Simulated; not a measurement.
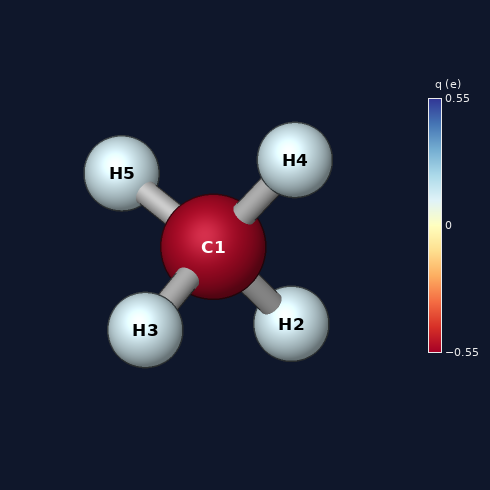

Atoms are coloured by their Mulliken charges. The geometry was computed by an optimisation with PBE0-D4/def2-TZVP. Method: RKS PBE0-D4/def2-TZVP.

List the Mulliken charges.

```csv
atom,value (e)
C1,−0.53
H2,0.13
H3,0.13
H4,0.13
H5,0.13
```

Mulliken values depend strongly on the basis set and can even reverse the polarity of a bond.

Time and hardware: the PBE0-D4/def2-TZVP vibrational analysis behind this (5 atoms in its input) took 1.4 s (wall time) on 4 threads (processor not recorded). The program was a development build.
